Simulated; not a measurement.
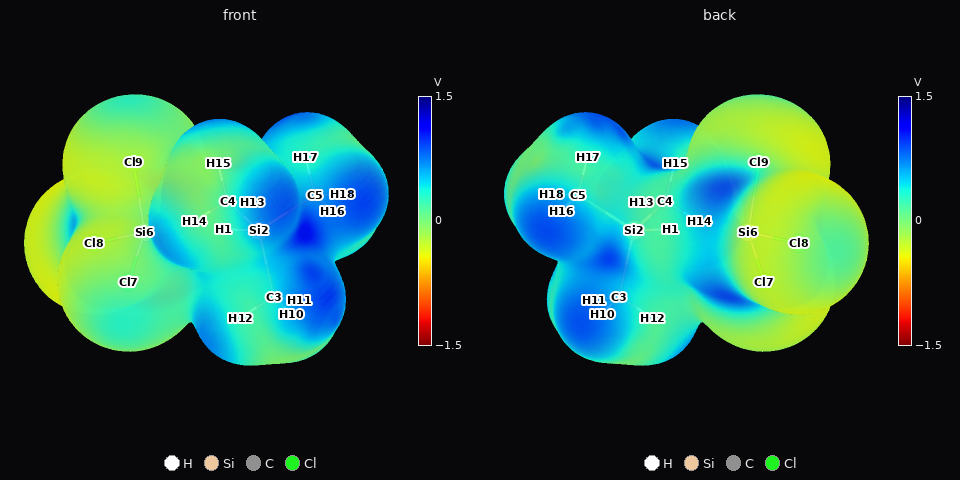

*C₃H₁₀Si···Cl₃Si (doublet). The molecular electrostatic potential painted on the density surface at 0.002 e/bohr³, seen from the front and from behind; the colour scale runs from red (negative) to blue (positive).*

The reactant side of a reaction path; geometry: PBE0-D4/def2-TZVP.

Level of theory: UKS PBE0-D4/def2-TZVPP.

```
atom    x (Å)    y (Å)    z (Å)
   H   0.8109  -0.4470   0.6343
  Si  -0.1747  -0.2545  -0.5100
   C   0.7099   0.7375  -1.8225
   C  -1.6625   0.6546   0.1566
   C  -0.6317  -1.9609  -1.1221
  Si   1.6979   0.3476   2.5492
  Cl   1.5312   2.2593   1.8088
  Cl   3.2030   0.3669   3.9552
  Cl  -0.0475  -0.1240   3.5222
   H   1.5973   0.2126  -2.1839
   H   0.0534   0.9173  -2.6788
   H   1.0258   1.7066  -1.4300
   H  -2.3945   0.8223  -0.6388
   H  -1.3784   1.6264   0.5661
   H  -2.1495   0.0844   0.9507
   H   0.2486  -2.5052  -1.4721
   H  -1.1009  -2.5494  -0.3302
   H  -1.3383  -1.8945  -1.9545
```

### Where is the surface potential most negative and most positive?

The most negative region (about −0.4 V) lies over Cl7, Cl8 and Cl9, the most positive (about +1.0 V) over Si2, Si6, H11 and H18. Cl7 shows a σ-hole: about +0.3 V at the tip opposite its bond, against about −0.1 V on its flanks. Cl8 shows a σ-hole: about +0.2 V at the tip opposite its bond, against about −0.3 V on its flanks. Cl9 shows a σ-hole: about +0.3 V at the tip opposite its bond, against about −0.2 V on its flanks.

The PBE0-D4/def2-TZVPP run behind this (18 atoms in its input) took 7.5 s of wall time on one NVIDIA H100 GPU, with 11 threads of AMD EPYC 7R13. The command was `dft run in.yaml --threads 11 --pin off --events-out ev --progress --plain --max-ram 174080MiB --backend cuda --devices 0, --max-vram 75GiB`. The host was shared with other jobs. The program was a development build.
